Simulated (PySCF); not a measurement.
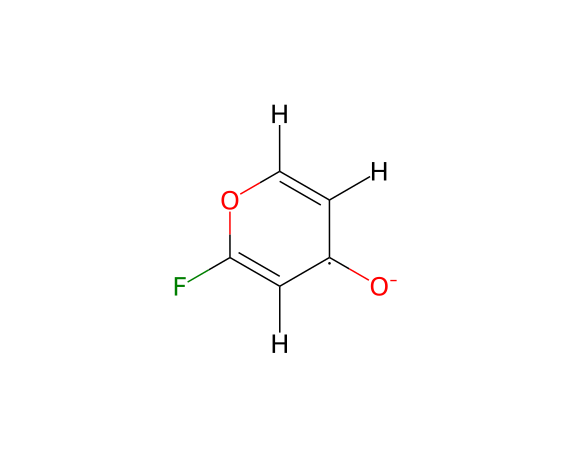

The species has charge −1 and is a spin doublet. The geometry was computed by an optimisation with GFN2-xTB. No frequency run is at hand to confirm it as a minimum. Properties computed with UKS B3LYP, pcH-1 on C F H O, non-relativistic (PySCF 2.14.0).

### Estimate the isotropic g value.

2.00425.

### What is the ⟨S²⟩ of the determinant?

0.764.

Timing: the PySCF run behind this (11 atoms in its input) needed 38 s on one thread of Intel Xeon Platinum 8581C, with a peak memory of 0.9 GiB. The host was shared with other jobs, which can slow a run.
